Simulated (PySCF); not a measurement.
**C₂H₆F₂Si, SMILES `C[Si](C)(F)F`: what the electrons do**

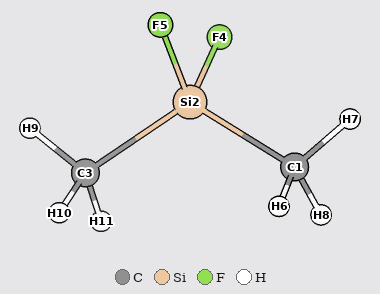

The molecule, with its atoms numbered as below. No frequency check shows the geometry to be a minimum.

Cartesian coordinates (Å):

```
C1      -1.6093    0.9747   -0.0023
Si2      0.0000   -0.0066   -0.0007
C3       1.6095    0.9746    0.0022
F4       0.0023   -1.0367   -1.2347
F5      -0.0021   -1.0359    1.2360
H6      -1.6922    1.6109    0.8737
H7      -2.4648    0.3041    0.0017
H8      -1.6917    1.6084   -0.8790
H9       2.4651    0.3040   -0.0013
H10      1.6881    1.6127    0.8785
H11      1.6925    1.6102   -0.8742
```

Part 1: Bonding charge

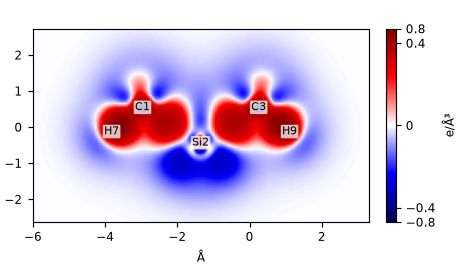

Deformation density (molecule less spherical, spin-averaged free atoms) in the plane of C1, Si2, C3, H7 and H9; colour scale in e/Å³, logarithmic beyond ±0.1; red: gain, blue: loss.

Level of theory: PBE/def2-TZVP (PySCF), at a geometry from GFN2-xTB.

Question: Describe the bonding that the map shows.

Answer: C3–H9 and C1–H7: +0.64 e/Å³ at the bond critical point (bond length 1.09 Å, Mayer order 0.9). C1–Si2 and Si2–C3: +0.22 e/Å³ at the bond critical point (bond length 1.89 Å, Mayer order 1.0). In all, 2.3 electrons gather in the regions of gain relative to the promolecule.

Question: Where do the Hirshfeld charges lie?

Answer: The highest Hirshfeld charge is on Si2 (+0.49 e), the lowest on C1 and C3 (−0.20 e).

```
atom  charge (e)
  C1       −0.20
 Si2       +0.49
  C3       −0.20
  F4       −0.19
  F5       −0.19
  H6       +0.05
  H7       +0.05
  H8       +0.05
  H9       +0.05
 H10       +0.05
 H11       +0.05
```

Part 2: Electrostatic potential

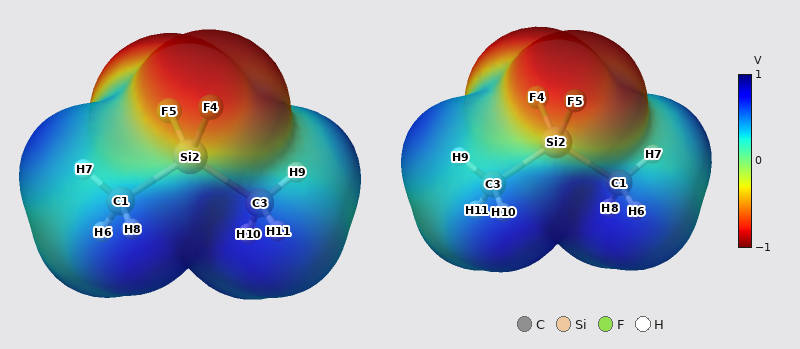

Electrostatic potential on the surface of electron density 0.001 a.u. (back view left, front view right).

Question: Where are the extremes of the potential on the surface?

Answer: Highest: 0.98 V, near H8 (1.83 Å) and H11 (1.95 Å), and at like points elsewhere. Further maxima include 0.81 V, 1.4 Å from H10, and at like points elsewhere. Lowest: −0.97 V, 1.7 Å from F5, and at like points elsewhere. Further minima include 0.17 V, near H9 (1.75 Å) and H11 (1.94 Å), over C3 (2.0 Å), and at like points elsewhere. The surface is sampled at points, so like sites can differ by a few per cent and only the strongest of them is named.

Part 3: In an electric field

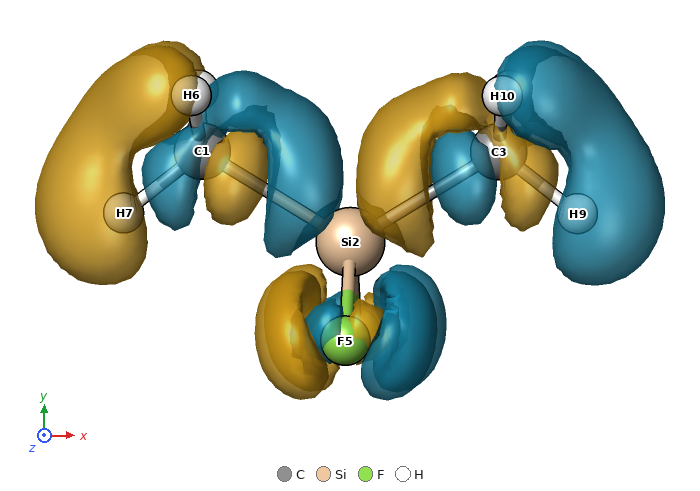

Change of the electron density in a uniform field of 0.21 V/Å, surfaces at ±0.0015 e/Å³ (yellow: gain, teal: loss).

Level of theory: PBE/def2-TZVP (PySCF), at a geometry from GFN2-xTB. A basis without diffuse functions makes polarisabilities too small.

Question: Along which Cartesian direction does the field point?

Answer: Along +x: electrons gather on the −x side, against the field.

Question: What dipole is induced, and what polarisability does it imply?

Answer: The induced dipole is 0.57 D (along the field); α along this axis, from the fields in both directions, is 56 bohr³ (8.3 Å³).

Question: Which atoms gain and lose the most charge?

Answer: Electrons gather most on H7 (Hirshfeld charge changes by −0.009 e) and leave H9 most (+0.009 e); 0.050 electrons are displaced in all.

Part 4: Removing or adding an electron

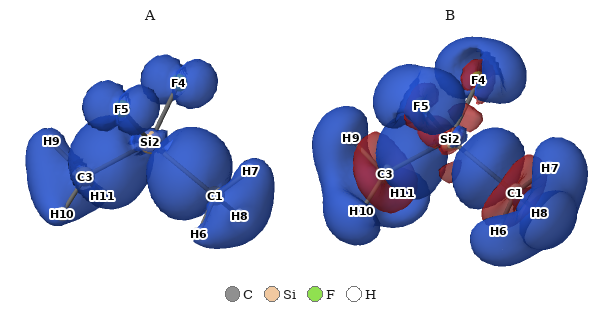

The Fukui function f⁻ from two separate SCF calculations and the density of the HOMO, at ±0.015 e/Å³ (blue positive, red negative).

Method: PBE/def2-TZVP; geometry: GFN2-xTB; program: PySCF.

Question: Which panel is which, and how good is the frozen-orbital picture?

Answer: B is f⁻ (it has negative regions), A the HOMO density. The HOMO lies on C1 and C3 (25 % each), Si2 (19 %) and F4 and F5 (8 % each); f⁻ (Hirshfeld-condensed) is largest on Si2 (0.14), C1 and C3 (0.14 each) and F4 and F5 (0.10 each); the vertical ionisation energy is 10.77 eV (the stability of the cation's solution wasn't checked). Relaxation shifts 28 % of the electron between atoms. The orbital energy is −7.61 eV.

The PySCF runs shown took 30 s, 70 s and 91 s on 1 thread of Arm Neoverse V2, on a shared host.
